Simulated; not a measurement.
# Au (bcc type): how the settings move a single-point run

How sensitive is a single-point run of Au (bcc type) to its settings? A reference run comes first, then two runs with altered input.

Program: an electronic-structure code. Level of theory: reference: DFT, PBE, PAW with the program's default frozen-core files, scalar-relativistic. These are calculated values, not measurements.

## 1. The system as given

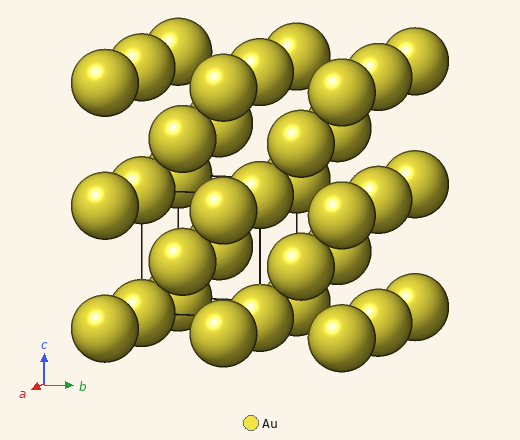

The starting structure, seen slightly off an axis (gold yellow). 2×2×2 cells are drawn. Atoms on the faces are drawn again on the opposite ones. The cell drawn here is the conventional one.

Coordinates:

```cif
data_structure
_symmetry_space_group_name_H-M 'P 1'
_symmetry_Int_Tables_number 1
_cell_length_a 2.3848
_cell_length_b 2.3848
_cell_length_c 2.3848
_cell_angle_alpha 109.471
_cell_angle_beta 109.471
_cell_angle_gamma 109.471
_cell_volume 10.44
loop_
_atom_site_label
_atom_site_type_symbol
_atom_site_fract_x
_atom_site_fract_y
_atom_site_fract_z
_atom_site_occupancy
Au1 Au 0.00000 0.00000 0.00000 1
```

## 2. Baseline

input.yaml reads:

```yaml
crystal:
  lattice:
    - [-1.3768574453, 1.3768574453, 1.3768574453]
    - [1.3768574453, -1.3768574453, 1.3768574453]
    - [1.3768574453, 1.3768574453, -1.3768574453]
  atoms:
    - { symbol: Au, position: [0.0, 0.0, 0.0] }
kpoints:
  mp_grid: { grid: [16, 16, 16] }
scf:
  occupations: { method: fermi_dirac, width: 0.08 }
hamiltonian:
  xc: pbe
  pseudopotentials: { kind: paw, partial_waves: polarizable }
output:
  forces: true
  stress: true
  eigenvalues: true
```

Run with:

```
$ dft run input.yaml --threads 1 --pin off --max-ram 2048MiB --backend cpu --events-out ev --progress --plain --runs-dir out
```

The main lines of its log:

```text
[...]
Basis set: ecut = 420 eV, 201 PW (Γ), exchange–correlation on 32×32×32 points (8 copies of the dense FFT grid, shifted against one another)
[...]
k-points: 145 of 4096
[...]
SCF iter   1: F=—  HF=-13144.687753 eV  |F-HF|=—  |Δ(HF+E_count)|=         —  Δρ=1.15e-2  dr2=1.06e-2  ethr=1.77e-3  ⟨swp⟩=5.0  Hψ=10216  notcnv=0
preconditioner: auto → none  [insulator: Δε(μ)=0.202 eV  Ē_g=22.344 eV  σ=0.080 eV  W_gap=0.56  n_scr=0 (ndim 8)  ℏωp=38.1 eV  f_vac=0.000  D(μ)=0.13/eV (n_scr^D=0)  ε∞_Penn≈3.9]
SCF iter   2: F=—  HF=-13144.683045 eV  |F-HF|=—  |Δ(HF+E_count)|=   4.71e-3  Δρ=2.77e-3  dr2=1.94e-4  ethr=5.60e-5  ⟨swp⟩=2.6  Hψ=4170  notcnv=0  defer=25
[...]
SCF iter   5: F=-13144.683203 eV  HF=-13144.683203 eV  |F-HF|=7.10e-9  |Δ(HF+E_count)|=   9.91e-8  Δρ=1.56e-5  dr2=9.74e-9  ethr=7.72e-10  ⟨swp⟩=2.1  Hψ=2736  notcnv=0  defer=25
SCF iter   6: F=-13144.683203 eV  HF=-13144.683203 eV  |F-HF|=5.46e-11  |Δ(HF+E_count)|=   4.18e-9  Δρ=1.80e-6  dr2=1.17e-10  ethr=5.13e-11  ⟨swp⟩=2.8  Hψ=6905  notcnv=0
[...]
SCF converged after 6 iterations
Free energy (F): -13144.683203 eV
[...]
E sigma→0 (E₀):  -13144.681871 eV
[...]
Fermi energy:    38.706129 eV
[...]
  P = ⅓ Tr σ = 347.2014 GPa (3472.014 kbar)
[...]
```

Run time: 1.8 s. Hardware: 1 thread of Arm Neoverse V1, shared host; peak memory 0.29 GiB.

## 3. Changed: occupations.method methfessel_paxton, occupations.width 0.01

input.yaml, as its differences from that of step 2:

```diff
@@ -10,3 +10,3 @@
 scf:
-  occupations: { method: fermi_dirac, width: 0.08 }
+  occupations: { method: methfessel_paxton, width: 0.01 }
 hamiltonian:
```

Run with:

```
$ dft run input.yaml --threads 1 --pin off --max-ram 2048MiB --backend cpu --events-out ev --progress --plain --runs-dir out
```

Output (excerpt; [...] marks lines left out):

```text
[...]
Pseudopotentials: kind: paw
Pseudopotential: Au, paw, valence charge 19, recommended cutoff 420 eV (normal)
Functional definition: PBE
[...]
Crystal: 1 atoms, lattice volume = 10.441 Å³
Basis set: ecut = 420 eV, 201 PW (Γ), exchange–correlation on 32×32×32 points (8 copies of the dense FFT grid, shifted against one another)
Bands: 14, of which v1, the nominal top of the filled ones, is band 10 counted from 1 (9 counted from 0)
Symmetry: 48 space group operations
Space group: Im-3m (ITA 229), of the structure as read, at distance tolerance 2.2e-5 Å
k-points: 145 of 4096
[...]
Partial waves of Au: polarizable
SCF iter   1: F=—  HF=-13144.686467 eV  |F-HF|=—  |Δ(HF+E_count)|=         —  Δρ=1.15e-2  dr2=1.06e-2  ethr=1.77e-3  ⟨swp⟩=5.8  Hψ=10137  notcnv=0
[...]
SCF iter   5: F=-13144.681929 eV  HF=-13144.681929 eV  |F-HF|=6.28e-9  |Δ(HF+E_count)|=   1.06e-7  S|Δr|=    0.00e0  Δρ=1.43e-5  dr2=8.73e-9  ethr=5.26e-10  ⟨swp⟩=6.0  Hψ=8482  notcnv=0
[...]
SCF converged after 5 iterations
Stability not checked: this state was not tested for a lower state beside it, because cold or Methfessel-Paxton smearing, or corrected tetrahedra, fill the levels in a way that the test cannot read (fill_not_monotonic; see scf.lower_state_search)
Free energy (F): -13144.681929 eV
[...]
E sigma→0 (E₀):  -13144.681928 eV
Entropy (-TS):   -0.000004 eV (-0.004 meV/atom)
Fermi energy:    38.805011 eV
[...]
--- Forces (eV/Å), atoms counted from 1 ---
  atom   1  Au     0.00000000     0.00000000    -0.00000000
[...]
--- Stress (GPa, compression-positive) ---
      347.216142       0.000000       0.000000
        0.000000     347.216142      -0.000000
        0.000000      -0.000000     347.216142
  P = ⅓ Tr σ = 347.2161 GPa (3472.161 kbar)
--- Band table (eV; the first three rows and the last of 145) ---
  k-point 0: bands = ["-69.6221", "-20.5729", "-20.5729", "-20.5729", "22.0522", "29.4641", "29.4641", "29.4641", "33.5181", "33.5181", "53.3790", "53.3790", "53.3790", "68.8465"]
[...]
```

Wall time 1.6 s (1 thread of Arm Neoverse V1, shared host); peak memory 0.29 GiB.

Changing the smearing hardly moves the energy: -0.1 meV/atom. Cost: 5 SCF cycles against 6.

## 4. Variant: eigensolver.kind davidson, xc rpbe, xc_grid 3

input.yaml, as its differences from that of step 2:

```diff
@@ -11,4 +11,5 @@
   occupations: { method: fermi_dirac, width: 0.08 }
+  eigensolver: { kind: davidson }
 hamiltonian:
-  xc: pbe
+  xc: rpbe
   pseudopotentials: { kind: paw, partial_waves: polarizable }
@@ -18 +19,7 @@
   eigenvalues: true
+  write_density: true
+  write_potential: true
+  elf: true
+  volumetric_format: npy
+basis:
+  xc_grid: 3
```

Run with:

```
$ dft run input.yaml --threads 1 --pin off --max-ram 2048MiB --backend cpu --events-out ev --progress --plain --runs-dir out
```

Output (excerpt; [...] marks lines left out):

```text
[...]
[... 2 set-up lines as earlier in the session ...]
Functional definition: RPBE
[...]
Crystal: 1 atoms, lattice volume = 10.441 Å³
Basis set: ecut = 420 eV, 201 PW (Γ), exchange–correlation on 48×48×48 points (27 copies of the dense FFT grid, shifted against one another)
Bands: 14, of which v1, the nominal top of the filled ones, is band 10 counted from 1 (9 counted from 0)
[... 2 set-up lines as earlier in the session ...]
k-points: 145 of 4096
[...]
Partial waves of Au: polarizable
SCF iter   1: F=—  HF=-13158.594881 eV  |F-HF|=—  |Δ(HF+E_count)|=         —  Δρ=9.34e-3  dr2=7.08e-3  ethr=1.77e-3  ⟨swp⟩=6.2  Hψ=8429  notcnv=0
[...]
SCF iter   6: F=-13158.593024 eV  HF=-13158.593024 eV  |F-HF|=3.64e-12  |Δ(HF+E_count)|=  3.67e-10  Δρ=5.68e-7  dr2=1.45e-11  ethr=1.36e-12  ⟨swp⟩=3.9  Hψ=4861  notcnv=0
[...]
SCF converged after 6 iterations
Free energy (F): -13158.593024 eV
[...]
E sigma→0 (E₀):  -13158.591674 eV
Entropy (-TS):   -0.002700 eV (-2.700 meV/atom)
Fermi energy:    38.783465 eV
[...]
--- Forces (eV/Å), atoms counted from 1 ---
  atom   1  Au    -0.00000000     0.00000000     0.00000000
[...]
--- Stress (GPa, compression-positive) ---
      353.825521       0.000000      -0.000000
        0.000000     353.825521      -0.000000
        0.000000       0.000000     353.825521
  P = ⅓ Tr σ = 353.8255 GPa (3538.255 kbar)
--- Band table (eV; the first three rows and the last of 145) ---
  k-point 0: bands = ["-69.5281", "-20.5001", "-20.5001", "-20.5001", "22.1533", "29.5383", "29.5383", "29.5383", "33.5834", "33.5834", "53.4604", "53.4604", "53.4604", "68.9127"]
[...]
```

It took 2.5 s on 1 thread of Arm Neoverse V1, shared host; peak memory 0.29 GiB.

Total energies don't compare across a change of functional; the pressure goes from 347.2 to 353.8 GPa. The numerical grids changed too.

## 5. Side by side

```
                                                            run     ending        energy change  pressure (GPa)  gap (eV)  force (eV/Å)  cycles   time
                                                      reference  converged                    0           347.2      0.00          0.00       6  1.8 s
1: occupations.method methfessel_paxton, occupations.width 0.01  converged  -0.1 meV/atom (σ→0)           347.2      0.00          0.00       5  1.6 s
               2: eigensolver.kind davidson, xc rpbe, xc_grid 3  converged       not comparable           353.8      0.00          0.00       6  2.5 s
```

Times don't compare one to one where runs were asked for different outputs or read a saved state (see the inputs); cycles may leave out searches for a lower state.

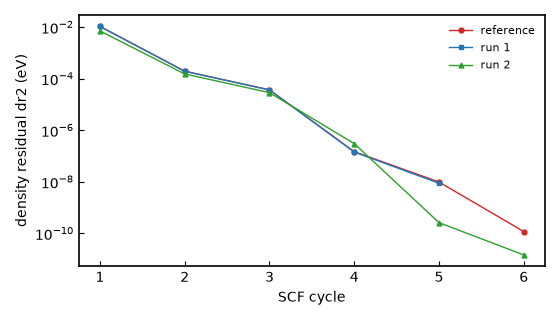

Residual by cycle in the longest SCF loop of each run; runs are numbered as in the table.

**Reading.** «occupations.method methfessel_paxton, occupations.width 0.01» moves the energy by -0.1 meV/atom. The pressure spans 347.2 to 353.8 GPa over the reference and the converged variants. The structure is not at rest: the sound run finds 347 GPa, so these are no properties of the relaxed crystal. 
